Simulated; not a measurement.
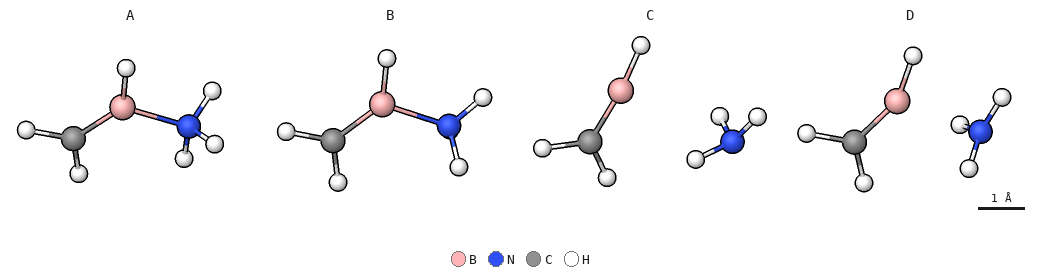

4 geometries from one relaxation of CH6BN, in shuffled order. A ball-and-stick model, seen at a tilt.

The run was meant to prepare an end point of a later path (reaction) calculation, from a guessed geometry; whether the relaxed structure still is that end point isn't judged here.

The calculation used an electronic-structure code, RKS B3LYP-D4/def2-SVPD. Set-up: no spin polarisation; force threshold 0.03 eV/Å; at most 50 steps.

> Order the frames from highest to lowest energy.

C, D, B, A. They are steps 0, 8, 12, 24, at +128.6 kJ/mol, +100.9 kJ/mol, +7.57 kJ/mol relative to the last. An H atom moves most after the best rigid fit: 1.10 Å. By element the largest moves are H 1.10 Å, N 0.69 Å, B 0.61 Å, C 0.24 Å. Among the contacts that change: B–N 2.846 → 1.615 Å, B–C 1.389 → 1.427 Å, B–H 1.181 → 1.206 Å, C–H 1.090 → 1.099 Å. New bonds form, among them: B–N (2.85 → 1.61 Å). Bond angles that change, for instance: C–B–H 172.3° → 134.0°, H–N–H 110.7° → 107.3°, B–C–H 127.0° → 123.8°. Over 19 accepted moves (24 points after the start) the energy falls by 128.6 kJ/mol. Largest force component: 0.21 eV/Å at the start, 0.0082 eV/Å at the end. The line search rejected the trial steps at points 2, 13, 18, 20, 23 of the run, counted from 0. The run took 43 s on 2 threads of Intel(R) Xeon(R) Platinum 8488C (Sapphire Rapids) (shared host), peak memory 0.2 GiB.
